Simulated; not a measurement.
# H2O on Nb(110), shortbridge start, 2x2 cell: photoemission fingerprints

Wanted: core-level shifts and unfolded surface bands for H2O on Nb(110), shortbridge start, 2x2 cell.

Main program and level: unnamed code; DFT, PBE, plane-wave PAW, default files, scalar-relativistic.

## (1) The starting structure

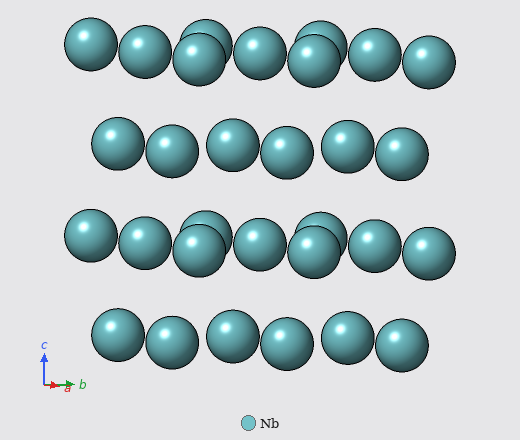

Start, viewed from the side, with the c axis up; niobium teal. 2×2×1 cells are drawn. Some periodic images of atoms are drawn too.

The cell holds 4 atoms: 4 Nb. Cell: a = 3.310 Å, b = 2.867 Å, c = 22.022 Å, α = 90.0°, β = 90.0°, γ = 54.7°. It derives from Nb. Vacuum lies along c.

## (2) The clean face

The clean face is the reference for what the added atoms change.

input.yaml reads:

```yaml
crystal:
  lattice:
    - [3.31, 0.0, 0.0]
    - [1.655, 2.3405234457, 0.0]
    - [0.0, 0.0, 22.0215703372]
  atoms:
    - { symbol: Nb, position: [0.0, 0.0, 0.659424833] }
    - { symbol: Nb, position: [0.5, 0.0, 0.553141611] }
    - { symbol: Nb, position: [0.0, 0.0, 0.446858389] }
    - { symbol: Nb, position: [0.5, 0.0, 0.340575167] }
kpoints:
  mp_grid: { grid: [16, 16, 1] }
scf:
  occupations: { method: fermi_dirac, width: 0.05 }
  n_extra_bands: 12
hamiltonian:
  xc: pbe
  pseudopotentials: { kind: paw }
output:
  forces: true
  write_potential: true
  volumetric_format: []
  dos:
    projected: true
    de: 0.05
    e_range: [-30, 12]
    method: { smearing: { sigma: 0.1, scheme: gaussian } }
efield:
  axis: 3
  dipole_correction: true
relax:
  f_tol: 0.03
  max_steps: 50
  constraints: [{ sites: [2, 3] }]
```

The run is started by

```bash
$ dft run input.yaml --threads 8 --pin off --max-ram 20480MiB --backend cpu --events-out ev --progress --plain --runs-dir out
```

Numbers of over 12 decimals in the logs are rounded to 6 here.

Log:

```text
scf.n_extra_bands = 12 over 26 filled bands (N_el = 52.0): the run solves 38 bands
Engine: dft, aarch64-unknown-linux-gnu
Pseudopotentials: kind: paw
Pseudopotential: Nb, paw, valence charge 13, recommended cutoff 420 eV (normal), Nb.paw
Functional definition: PBE
  parameter kappa = 0.804
  parameter beta = 0.066725
  exchange = pbe_x(kappa = kappa, mu = beta*pi^2/3)
  correlation = pbe_c(beta = beta)
Crystal: 4 atoms, lattice volume = 170.604 Å³
Basis set: ecut = 420 eV, 3347 PW (Γ), exchange–correlation on 48×40×300 points (8 copies of the dense FFT grid, shifted against one another)
Bands: 38, of which v1, the nominal top of the filled ones, is band 26 counted from 1 (25 counted from 0)
Symmetry: 4 space group operations
k-points: 73 of 256
Non-local potential: Nb, projectors of the file, l = 0: 3, l = 1: 2, l = 2: 2, l = 3: 1
PAW form: soft (Blöchl's): semilocal exchange-correlation on the pseudo side does not see the compensation charge
PAW one-centre angular grid: Nb, 590 points (default); XC on 64 Gauss nodes
Initial density: superposition of atomic densities (neutral atoms: chi_scale 0, normalization atom), corrected by the library's trained network
Initial wavefunctions: pseudopotential atomic-orbital guess
Functional: x = pbe(κ = 0.804, μ = 0.219515), c = pbe(β = 0.066725)
SCF iter   1: F=—  HF=-18207.215434 eV  |F-HF|=—  |Δ(HF+E_count)|=         —  Δρ=1.05e-2  dr2=3.48e0  ethr=1.77e-3  p=0.000 e·Å  D=1.42e-13 V/Å  ΔV_dip=-0.00 eV  dr2_dipole=2.90e-6  V_vac-E_F(+/−)=4.88/4.88 eV  ⟨swp⟩=7.4  Hψ=11995  notcnv=0  defer=36
efield: sawtooth ramp at fractional position 0.9500 (placed from the atoms, in the widest stretch of the axis that holds none; the zero of the levels goes with the place), width 0.1000; the density the first Hamiltonian is built on has a dipole p = 0.000 e·Å; the dipole correction subtracts the counter field D = 1.42e-13 V/Å, which shifts the + side's vacuum level by -0.00 eV against the − side's; the planar-averaged density in the ramp window peaks in size at 2.9e-5 e/Å³
preconditioner: auto → LDOS  [metal: Δε(μ)=0.003 eV  Ē_g=4.469 eV  σ=0.050 eV  W_gap=0.01  n_scr=14 (ndim 8)  ℏωp=12.7 eV  f_vac=0.492  D(μ)=4.91/eV (n_scr^D=16)  β→1.0]
SCF iter   2: F=—  HF=-18207.107963 eV  |F-HF|=—  |Δ(HF+E_count)|=   1.07e-1  Δρ=3.13e-3  dr2=1.68e-1  ethr=1.77e-3  p=-0.000 e·Å  D=-4.61e-7 V/Å  ΔV_dip=0.00 eV  dr2_dipole=1.10e-6  V_vac-E_F(+/−)=4.48/4.48 eV  ⟨swp⟩=1.9  Hψ=3644  notcnv=0  defer=169
SCF iter   3: F=—  HF=-18207.104220 eV  |F-HF|=—  |Δ(HF+E_count)|=   3.74e-3  Δρ=7.89e-4  dr2=1.03e-2  ethr=3.22e-4  p=-0.000 e·Å  D=-2.34e-6 V/Å  ΔV_dip=0.00 eV  dr2_dipole=1.99e-7  V_vac-E_F(+/−)=4.55/4.55 eV  ⟨swp⟩=2.0  Hψ=3087  notcnv=0  defer=239
SCF iter   4: F=—  HF=-18207.103559 eV  |F-HF|=—  |Δ(HF+E_count)|=   6.61e-4  Δρ=1.85e-4  dr2=1.20e-4  ethr=1.97e-5  p=0.000 e·Å  D=6.84e-7 V/Å  ΔV_dip=-0.00 eV  dr2_dipole=2.99e-9  V_vac-E_F(+/−)=4.53/4.53 eV  ⟨swp⟩=2.0  Hψ=3257  notcnv=0  defer=240
iter 5 did not close the SCF: its close was put off for the readings that it lacked (scf_convergence_deferred on its scf_iter line)
SCF iter   5: F=-18207.103558 eV  HF=-18207.103557 eV  |F-HF|=1.06e-6  |Δ(HF+E_count)|=   2.18e-6  Δρ=3.83e-5  dr2=4.32e-6  ethr=2.30e-7  p=0.000 e·Å  D=3.85e-7 V/Å  ΔV_dip=-0.00 eV  dr2_dipole=1.67e-10  V_vac-E_F(+/−)=4.53/4.53 eV  ⟨swp⟩=2.0  Hψ=3462  notcnv=0  defer=238
SCF iter   6: F=-18207.103560 eV  HF=-18207.103561 eV  |F-HF|=5.83e-7  |Δ(HF+E_count)|=   3.66e-6  Δρ=1.23e-5  dr2=1.02e-6  ethr=8.30e-9  p=0.000 e·Å  D=2.96e-7 V/Å  ΔV_dip=-0.00 eV  dr2_dipole=1.65e-12  V_vac-E_F(+/−)=4.53/4.53 eV  ⟨swp⟩=13.7  Hψ=23623  notcnv=0
SCF 1 converged in 6 iterations: F = -18207.103560 eV  dr2 = 1.02e-6
  greatest PAW one-centre occupation: 0.998 electrons in one spin orbital (limit 2), on the Nb atom at site 1 (counted from 0), in its partial waves of l = 0
relax step   1: F+E_penalty+E_count = -18207.10356019 eV  Δ(F+E_penalty+E_count) = +0.000e0 eV  max|allowed force component| = 4.081e-1 eV/Å  Δτ_max = 0.0000 Å  (6 SCF iters, dr2 threshold 2.25e-5 eV, accepted)
Initial density: handed on by an earlier stage of this run
Initial wavefunctions: those handed on with the density
iter 1 solved again at ethr=1.91e-3 eV; its pass at ethr=3.10e-3 eV (dr2=9.96e-1 eV) is discarded
SCF iter   1: F=—  HF=-18207.172202 eV  |F-HF|=—  |Δ(HF+E_count)|=         —  Δρ=1.13e-2  dr2=9.46e-1  ethr=1.91e-3  p=0.000 e·Å  D=2.65e-7 V/Å  ΔV_dip=-0.00 eV  dr2_dipole=9.20e-3  V_vac-E_F(+/−)=4.57/4.57 eV  ⟨swp⟩=1.0  Hψ=10262  notcnv=0  defer=191
efield: sawtooth ramp at fractional position 0.9500 (handed on by an earlier solve), width 0.1000; the density the first Hamiltonian is built on has a dipole p = 0.000 e·Å; the dipole correction subtracts the counter field D = 2.65e-7 V/Å, which shifts the + side's vacuum level by -0.00 eV against the − side's; the planar-averaged density in the ramp window peaks in size at 8.9e-6 e/Å³
preconditioner: auto → LDOS  [metal: Δε(μ)=0.016 eV  Ē_g=4.562 eV  σ=0.050 eV  W_gap=0.08  n_scr=14 (ndim 8)  ℏωp=12.7 eV  f_vac=0.498  D(μ)=4.79/eV (n_scr^D=14)  β→1.0]
SCF iter   2: F=—  HF=-18207.121776 eV  |F-HF|=—  |Δ(HF+E_count)|=   5.04e-2  Δρ=5.05e-3  dr2=1.87e-1  ethr=1.82e-3  p=0.012 e·Å  D=1.24e-2 V/Å  ΔV_dip=-0.27 eV  dr2_dipole=1.62e-3  V_vac-E_F(+/−)=4.26/4.53 eV  ⟨swp⟩=2.2  Hψ=3834  notcnv=0  defer=194
SCF iter   3: F=—  HF=-18207.107786 eV  |F-HF|=—  |Δ(HF+E_count)|=   1.40e-2  Δρ=1.83e-3  dr2=2.53e-2  ethr=3.59e-4  p=0.005 e·Å  D=4.81e-3 V/Å  ΔV_dip=-0.11 eV  dr2_dipole=1.66e-3  V_vac-E_F(+/−)=4.44/4.55 eV  ⟨swp⟩=2.8  Hψ=4238  notcnv=0  defer=235
SCF iter   4: F=—  HF=-18207.104443 eV  |F-HF|=—  |Δ(HF+E_count)|=   3.34e-3  Δρ=3.85e-4  dr2=5.27e-4  ethr=4.86e-5  p=0.005 e·Å  D=5.75e-3 V/Å  ΔV_dip=-0.13 eV  dr2_dipole=1.27e-5  V_vac-E_F(+/−)=4.42/4.54 eV  ⟨swp⟩=2.4  Hψ=4315  notcnv=0  defer=248
SCF iter   5: F=—  HF=-18207.104356 eV  |F-HF|=—  |Δ(HF+E_count)|=   8.69e-5  Δρ=1.10e-4  dr2=3.97e-5  ethr=1.01e-6  p=0.005 e·Å  D=5.71e-3 V/Å  ΔV_dip=-0.13 eV  dr2_dipole=2.86e-6  V_vac-E_F(+/−)=4.42/4.54 eV  ⟨swp⟩=2.5  Hψ=3863  notcnv=0  defer=249
SCF iter   6: F=-18207.104366 eV  HF=-18207.104372 eV  |F-HF|=5.31e-6  |Δ(HF+E_count)|=   1.54e-5  Δρ=3.19e-5  dr2=6.20e-6  ethr=2.00e-8  p=0.005 e·Å  D=5.53e-3 V/Å  ΔV_dip=-0.12 eV  dr2_dipole=2.10e-6  V_vac-E_F(+/−)=4.42/4.54 eV  ⟨swp⟩=17.6  Hψ=24612  notcnv=0
SCF 2 converged in 6 iterations: F = -18207.104366 eV  dr2 = 6.20e-6
  Residual-converged pass: ⟨swp⟩=1.0  Hψ=3066  notcnv=0  max |occ|·‖R‖ = 7.0e-9 eV (tolerance 1.0e-8 eV)  dr2=6.20e-6  dr2_onsite=3.37e-8  max |Δocc| = 2.6e-10
relax step   2: F+E_penalty+E_count = -18207.10436626 eV  Δ(F+E_penalty+E_count) = -8.061e-4 eV  max|allowed force component| = 5.159e-1 eV/Å  Δτ_max = 0.1926 Å  (6 SCF iters, dr2 threshold 1.04e-5 eV, accepted)
iter 1 solved again at ethr=4.84e-4 eV; its pass at ethr=3.10e-3 eV (dr2=2.52e-1 eV) is discarded
SCF iter   1: F=—  HF=-18207.143814 eV  |F-HF|=—  |Δ(HF+E_count)|=         —  Δρ=5.45e-3  dr2=2.55e-1  ethr=4.84e-4  p=0.005 e·Å  D=5.53e-3 V/Å  ΔV_dip=-0.12 eV  dr2_dipole=3.56e-3  V_vac-E_F(+/−)=4.40/4.52 eV  ⟨swp⟩=1.5  Hψ=9172  notcnv=0  defer=232
efield: sawtooth ramp at fractional position 0.9500 (handed on by an earlier solve), width 0.1000; the density the first Hamiltonian is built on has a dipole p = 0.005 e·Å; the dipole correction subtracts the counter field D = 5.53e-3 V/Å, which shifts the + side's vacuum level by -0.12 eV against the − side's; the planar-averaged density in the ramp window peaks in size at 6.3e-6 e/Å³
preconditioner: auto → LDOS  [metal: Δε(μ)=0.012 eV  Ē_g=4.486 eV  σ=0.050 eV  W_gap=0.06  n_scr=14 (ndim 8)  ℏωp=12.7 eV  f_vac=0.494  D(μ)=5.45/eV (n_scr^D=36)  β→1.0]
SCF iter   2: F=—  HF=-18207.130361 eV  |F-HF|=—  |Δ(HF+E_count)|=   1.35e-2  Δρ=1.94e-3  dr2=1.78e-2  ethr=4.84e-4  p=-0.000 e·Å  D=-1.48e-4 V/Å  ΔV_dip=0.00 eV  dr2_dipole=6.94e-6  V_vac-E_F(+/−)=4.55/4.55 eV  ⟨swp⟩=2.2  Hψ=3440  notcnv=0  defer=232
SCF iter   3: F=—  HF=-18207.129132 eV  |F-HF|=—  |Δ(HF+E_count)|=   1.23e-3  Δρ=9.44e-4  dr2=7.11e-3  ethr=3.42e-5  p=0.003 e·Å  D=3.26e-3 V/Å  ΔV_dip=-0.07 eV  dr2_dipole=8.46e-4  V_vac-E_F(+/−)=4.46/4.54 eV  ⟨swp⟩=3.3  Hψ=5442  notcnv=0  defer=234
SCF iter   4: F=—  HF=-18207.128123 eV  |F-HF|=—  |Δ(HF+E_count)|=   1.01e-3  Δρ=2.94e-4  dr2=6.74e-4  ethr=1.37e-5  p=0.003 e·Å  D=2.72e-3 V/Å  ΔV_dip=-0.06 eV  dr2_dipole=9.12e-5  V_vac-E_F(+/−)=4.48/4.54 eV  ⟨swp⟩=1.9  Hψ=3340  notcnv=0  defer=235
SCF iter   5: F=—  HF=-18207.128085 eV  |F-HF|=—  |Δ(HF+E_count)|=   3.77e-5  Δρ=5.31e-5  dr2=2.83e-5  ethr=1.30e-6  p=0.002 e·Å  D=2.55e-3 V/Å  ΔV_dip=-0.06 eV  dr2_dipole=5.80e-6  V_vac-E_F(+/−)=4.48/4.54 eV  ⟨swp⟩=2.1  Hψ=3300  notcnv=0  defer=235
SCF iter   6: F=-18207.128085 eV  HF=-18207.128086 eV  |F-HF|=8.02e-7  |Δ(HF+E_count)|=   5.49e-7  Δρ=1.38e-5  dr2=1.02e-6  ethr=3.20e-8  p=0.002 e·Å  D=2.60e-3 V/Å  ΔV_dip=-0.06 eV  dr2_dipole=3.11e-7  V_vac-E_F(+/−)=4.48/4.54 eV  ⟨swp⟩=16.8  Hψ=23319  notcnv=0
SCF 3 converged in 6 iterations: F = -18207.128085 eV  dr2 = 1.02e-6
relax step   3: F+E_penalty+E_count = -18207.12808502 eV  Δ(F+E_penalty+E_count) = -2.372e-2 eV  max|allowed force component| = 1.889e-2 eV/Å  Δτ_max = 0.0912 Å  (6 SCF iters, dr2 threshold 1.66e-5 eV, accepted)
iter 1 solved again at ethr=1.95e-9 eV; its pass at ethr=3.10e-3 eV (dr2=1.01e-6 eV) is discarded
SCF iter   1: F=—  HF=-18207.128060 eV  |F-HF|=—  |Δ(HF+E_count)|=         —  Δρ=1.38e-5  dr2=1.01e-6  ethr=1.95e-9  p=0.002 e·Å  D=2.60e-3 V/Å  ΔV_dip=-0.06 eV  dr2_dipole=3.09e-7  V_vac-E_F(+/−)=4.48/4.54 eV  ⟨swp⟩=1.0  Hψ=7300  notcnv=0
efield: sawtooth ramp at fractional position 0.9500 (handed on by an earlier solve), width 0.1000; the density the first Hamiltonian is built on has a dipole p = 0.002 e·Å; the dipole correction subtracts the counter field D = 2.60e-3 V/Å, which shifts the + side's vacuum level by -0.06 eV against the − side's; the planar-averaged density in the ramp window peaks in size at 6.4e-6 e/Å³
preconditioner: auto → LDOS  [metal: Δε(μ)=0.029 eV  Ē_g=4.486 eV  σ=0.050 eV  W_gap=0.14  n_scr=14 (ndim 8)  ℏωp=12.7 eV  f_vac=0.494  D(μ)=5.21/eV (n_scr^D=28)  β→1.0]
SCF iter   2: F=—  HF=-18207.128086 eV  |F-HF|=—  |Δ(HF+E_count)|=   2.62e-5  Δρ=9.91e-6  dr2=6.47e-7  ethr=1.95e-9  p=0.002 e·Å  D=2.60e-3 V/Å  ΔV_dip=-0.06 eV  dr2_dipole=8.65e-8  V_vac-E_F(+/−)=4.48/4.54 eV  ⟨swp⟩=2.3  Hψ=4094  notcnv=0
SCF iter   3: F=-18207.128086 eV  HF=-18207.128086 eV  |F-HF|=5.06e-8  |Δ(HF+E_count)|=   3.89e-8  Δρ=2.74e-6  dr2=5.69e-8  ethr=1.92e-10  p=0.002 e·Å  D=2.62e-3 V/Å  ΔV_dip=-0.06 eV  dr2_dipole=2.22e-8  V_vac-E_F(+/−)=4.48/4.54 eV  ⟨swp⟩=9.7  Hψ=19853  notcnv=0
SCF 4 converged in 3 iterations: F = -18207.128086 eV  dr2 = 5.69e-8
relax step   4: F+E_penalty+E_count = -18207.12808600 eV  Δ(F+E_penalty+E_count) = -9.782e-7 eV  max|allowed force component| = 1.875e-2 eV/Å  Δτ_max = 0.0000 Å  (3 SCF iters, accepted)
NSCF: frozen V_eff on 73 k-points
the band table was solved once a step of the walk had ended and its energy, with any forces and stress, was formed, with the checks that follow a solve (14229 applications of the Hamiltonian). They found nothing against the state; the energy, forces and stress were not computed again (output.eigenvalues in the input reference)
WARN: The output density's exchange-correlation potential varies sharply where the density is thin. Do not read a vacuum level from v_tot or v_xc, or from such a field of the output density. On a cell that repeats whose density bears no net charge and no dipole along the vacuum's axis use v_es (v_loc + v_h of the components); under efield.dipole_correction with no amplitude use v_es + v_field, which holds any externa [...]
SCF converged after 3 iterations
Free energy (F): -18207.128086 eV
Harris-Foulkes:  -18207.128086 eV  (|F-HF|=5.06e-8)
Internal energy: -18207.084410 eV  (E = F + TS)
E sigma→0 (E₀):  -18207.106248 eV
Entropy (-TS):   -0.043676 eV (-10.919 meV/atom)
Fermi energy:    5.103069 eV
Dipole field:    D = 0.002408 V/Å  (p = 0.002270 e·Å, saw-weighted, corrected)
Work function:   Φ+ = 4.4815 eV   Φ− = 4.5345 eV
Levels:          The Fermi level and band energies are counted from a zero that moves with the ramp; work functions are not
--- Per-component energies (eV) ---
  E_band       = -934.143978
  E_kinetic    = 1574.491829
  E_local      = -42885.475369  (includes V_loc(G=0)·N_el)
  E_nonlocal   = 481.648018
  E_hartree    = 20586.978629
  E_xc         = -699.150896
  E_vxc        = -847.723706  (∫ρ·V_xc dr)
  E_paw        = -12293.976255  (= ΣΔE_a)
  E_vpaw       = -431.038016  (= ΣTr[D̂ρ^β])
  E_aug_tail   = 0.000026  (compensation charges beyond the density's cutoff)
  E_efield     = 0.000003  (sawtooth field / dipole correction)
  E_vefield    = 0.002798  (∫n·V_field dr)
  E_ewald      = 15028.399606
  E_smearing   = -0.043676  (= −TS)
  E_closure    = 0.000000  (closes the sum)
  Σ components = -18207.128086   (vs F -18207.128086, Δ=0.00e0)
--- Forces (eV/Å), atoms counted from 1 ---
  atom   1  Nb     0.00000000     0.00000000     0.01341343
  atom   2  Nb     0.00000000    -0.00000000    -0.01874588
  atom   3  Nb     0.00000000    -0.00000000    -0.44294197
  atom   4  Nb     0.00000000     0.00000000     0.44835748
  max |Σ_I F_I| component: 8.30e-5 eV/Å
--- Band table (eV; the first three rows and the last of 73) ---
  k-point 0: bands = [... 22 lower, 4.5642, 4.6255, 4.7963, 5.1996, 5.3026, 5.6885, 5.7676, 6.8096, ... 8 higher]
  k-point 1: bands = [... 22 lower, 4.6241, 4.7066, 4.8528, 5.2880, 5.3458, 5.5984, 5.6077, 6.3471, ... 8 higher]
  k-point 2: bands = [... 22 lower, 4.5666, 4.9256, 5.0520, 5.1626, 5.2192, 5.4645, 5.5752, 5.7569, ... 8 higher]
  k-point 72: bands = [... 22 lower, 3.9948, 4.4507, 4.5160, 4.5972, 5.1601, 5.1754, 5.3398, 6.8803, ... 8 higher]
--- Relaxed structure (4 steps of the walk, 4 accepted, 0 SCFs on fresh bases) ---
  F+E_penalty+E_count = -18207.12808600 eV   max|allowed force component| = 1.875e-2 eV/Å
  atoms:
    - { symbol: Nb, position: [1.2027483061053307e-18, -2.4054966122106615e-18, 0.654819] }
    - { symbol: Nb, position: [0.5, 2.8929792253028433e-19, 0.553696] }
    - { symbol: Nb, position: [0.0, 0.0, 0.446858389] }
    - { symbol: Nb, position: [0.5, 0.0, 0.340575167] }
```

Run time: 23 s. Hardware: 8 threads of Arm Neoverse V1, shared host; peak memory 0.86 GiB; 2.6 min of CPU time.

The steps of the relaxation:

```
step  energy less that of the first step (eV)  largest force component (eV/Å)
   1                                   0.0000                          0.4081
   2                                  -0.0008                          0.5159
   3                                  -0.0245                          0.0189
   4                                  -0.0245                          0.0187
```

Forces are held to the 4 operations that the run works with; a distortion that breaks them can't arise in this run.

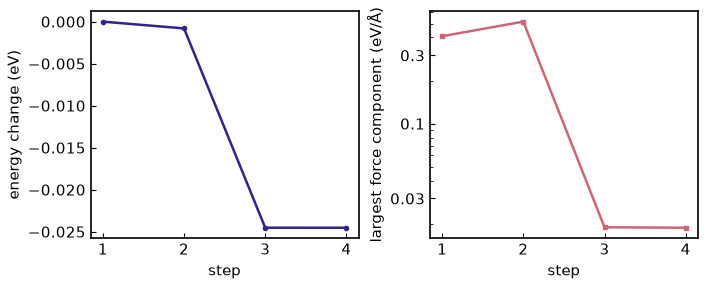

Energy and largest force along the relaxation.

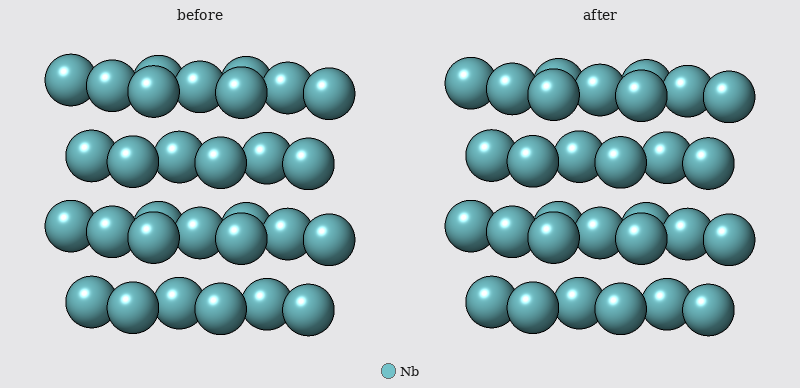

Before and after, at one scale.

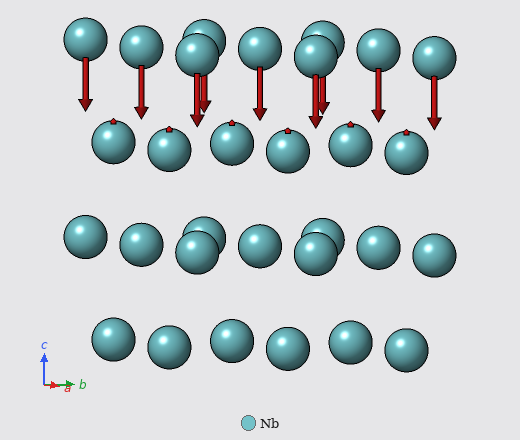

Displacements in the relaxation, exaggerated; the longest in the cell stands for 0.10 Å. 2×2×1 cells are drawn. Some periodic images of atoms are drawn too.

The atoms that moved most (Å):

```
atom     dx     dy      dz  length
 Nb1  0.000  0.000  -0.101   0.101
 Nb2  0.000  0.000   0.012   0.012
```

This step gave:

```yaml
free_energy: -18207.1281 eV
energy_at_zero_smearing: -18207.1062 eV
smearing_term_ts: 0.04368 eV
fermi_energy: 5.103 eV
symmetry_operations: 4
zero_of_energy: Fermi level
share_of_occupied_states_in_no_projected_shell: 0.0074 of the occupied states in the window
dos_at_the_fermi_level: 5.204 states/eV/cell
work_function_upper_face: 4.479 eV
work_function_lower_face: 4.537 eV
```

The DOS has structure finer than the step of the table below, so its rows give means over 2 eV, whole bins alone (the curve runs from -30.0 to 3.02 eV). Peaks (eV: height): total -2.7: 6.11, -1.5: 8.36, -0.5: 7.30, 1.7: 4.70; Nb 4d -2.4: 5.05, -1.5: 8.11, -0.5: 6.23, 1.7: 4.15; Nb 5s -3.4: 1.41, -2.7: 1.05, -0.5: 0.848, 0.1: 0.748; Nb 5p* 0.2: 0.340, 0.8: 0.302, 1.2: 0.310, 1.5: 0.378.

* holds the states left over by the projection beside any projected weight of its own. The DOS by E, zero at the Fermi level; means over each step; values in states/eV/cell:

```
E (eV)   total   Nb 4d   Nb 5s   Nb 5p*  Nb 4p
    -8       0       0       0        0      0
    -6  0.0640  5.4e-4  0.0622  0.00118      0
    -4    1.47   0.806   0.631   0.0318      0
    -2    5.31    4.79   0.425   0.0987      0
     0    5.09    4.36   0.513    0.216      0
     2    4.59    4.12   0.231    0.239      0
```

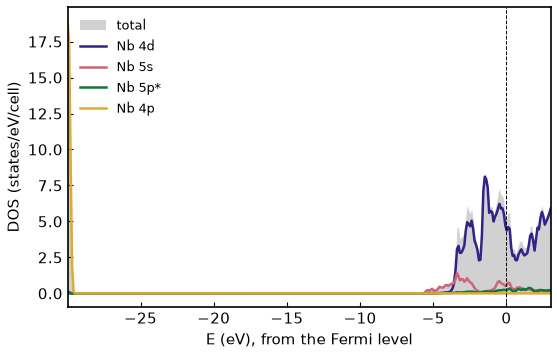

DOS, plotted against E.

The planar mean, electrostatic potential oscillates, so the rows of the table below give means over windows of 2 Å about each position, cut where the curve ends. Its maxima inside the range that stand out by 2 % of the span (Å: eV): 8.7: -0.996, 11.0: -0.981, 13.4: -2.06. Its minima: 7.5: -21.7, 9.8: -21.5, 12.2: -21.5, 14.4: -21.7.

From the Fermi level. The planar mean, electrostatic potential by z; means over each step:

```
z (Å)  planar mean, electrostatic potential (eV)
    0                                       4.52
    2                                       4.54
    4                                       4.49
    6                                      0.300
    8                                      -11.3
   10                                      -12.3
   12                                      -12.2
   14                                      -12.1
   16                                      0.931
   18                                       4.44
   20                                       4.48
```

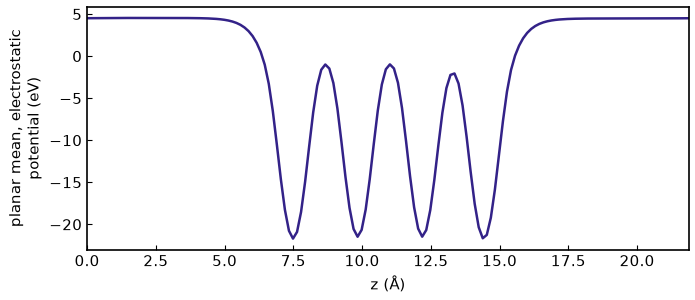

Planar mean, electrostatic potential, plotted against z.

Recipe: projected DOS times atomic cross section and asymmetry factor (linear light, 0° from the polarisation), occupied states only, Fermi edge at 300 K, a Lorentzian width of 0.05 eV growing by 0.03 eV per eV of binding energy, and a resolution of 0.6 eV. Each atom is damped by exp[−depth/(λ cos θ)], θ = 0° from the normal, λ from the universal curve. Curves are cut 10 eV under the photon energy, above any shell that the free atom's threshold puts out of reach, or at the lower edge of the window: 11.2 eV at 21.2 eV, 30 eV at 100 eV, 30 eV at 900 eV, 30 eV at 1486.7 eV and 30 eV at 8047.8 eV. Matrix elements of the solid and inelastic losses aren't modelled, nor non-dipole terms, which matter above 3 keV.

(Part 1 of 5 ends here.)

[Logs are printed without paths, hosts, clocks, repeated set-up lines and the standing remarks that a program may print on its own settings, such as how far it seeks lower states.]

[Hosts, paths, dates, database ids (printed as entryN), source tags and the programs' standing remarks are cut or masked in the printed files.]

[Maps of the electrostatic potential energy from the program leave out the sawtooth potential of an applied field or a dipole correction, so their vacuum need not be flat; work functions include it.]
